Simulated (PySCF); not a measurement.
# C₄H₄FN₃ (SMILES Cc1cnc(F)nn1): what the fields show

| atom | x (Å) | y (Å) | z (Å) |
| --- | --- | --- | --- |
| C | -1.8836 | 0.0477 | 0.3687 |
| C | -0.4089 | 0.0770 | 0.1759 |
| C | 0.2357 | -0.5794 | -0.8871 |
| N | 1.5435 | -0.5236 | -1.0134 |
| C | 2.1639 | 0.1841 | -0.0788 |
| F | 3.4795 | 0.2586 | -0.1802 |
| N | 1.6103 | 0.8138 | 0.9301 |
| N | 0.3165 | 0.7563 | 1.0527 |
| H | -2.3844 | 0.4683 | -0.5016 |
| H | -2.2253 | -0.9787 | 0.4902 |
| H | -2.1444 | 0.6241 | 1.2512 |
| H | -0.3017 | -1.1488 | -1.6338 |

Geometry: GFN2-xTB.

These are results of PySCF, PBE0/pcSseg-1, SCF density, gas phase, non-relativistic, not measurements.

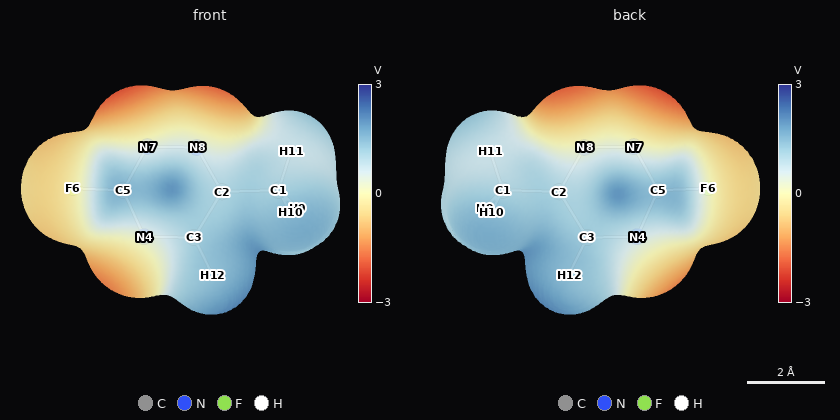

Figure 1. The molecular electrostatic potential painted on the density surface at 0.004 e/bohr³, seen from the front and from behind; the colour scale runs from red (negative) to blue (positive).

### Where is the surface potential most negative and most positive?

The most negative region (about −2.0 V, or −46 kcal/mol for a unit charge) lies over N7, the most positive (about +2.1 V, or +48 kcal/mol for a unit charge) over H12. N7 is a likely acceptor of a hydrogen bond.

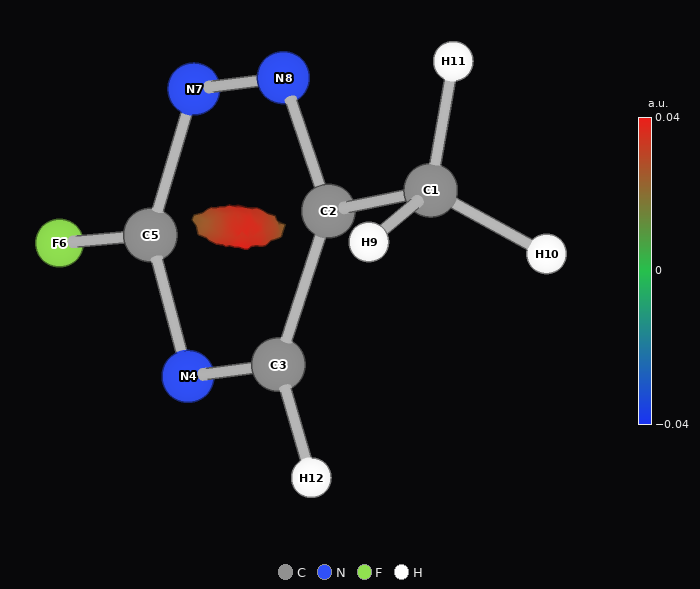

Figure 2. Non-covalent interaction (NCI) plot: the surface where the reduced density gradient is 0.5, for densities under 0.05 a.u., coloured by sign(λ₂)ρ; seen at an oblique angle.

### Identify the weak interactions.

Inside the ring or cage of C2, C3, N4, C5, N7 and N8: steric crowding (red).

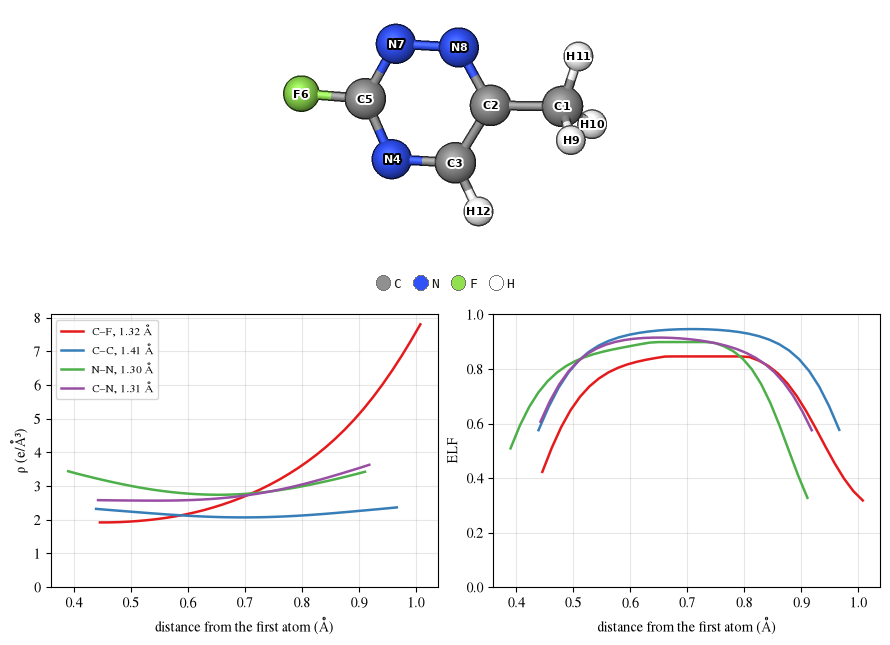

Figure 3. Total electron density and electron localisation function along straight lines between neighbouring atoms. The curves leave out the atomic cores. The structure is drawn too.

### What kind of bonding do the profiles show?

C–F (1.32 Å): ρ at the midpoint is about 2.5 e/Å³; the ELF peaks at about 0.85 between the atoms; a polar covalent bond.
C–C (1.41 Å): ρ at the midpoint is about 2.1 e/Å³; the ELF peaks at about 0.95 between the atoms: localised, covalent bonding.
N–N (1.30 Å): the density is about 2.7 e/Å³ at the midpoint; the ELF peaks at about 0.90 between the atoms; a covalent bond.
C–N (1.31 Å): ρ at the midpoint is about 2.6 e/Å³; the ELF peaks at about 0.90 between the atoms, as expected for localised, covalent bonding.

The PBE0/pcSseg-1 NMR shielding run behind this (12 atoms in its input) took 35 s of wall time on one thread of Arm Neoverse N1, with a peak memory of 0.71 GiB. The host was shared with other jobs.
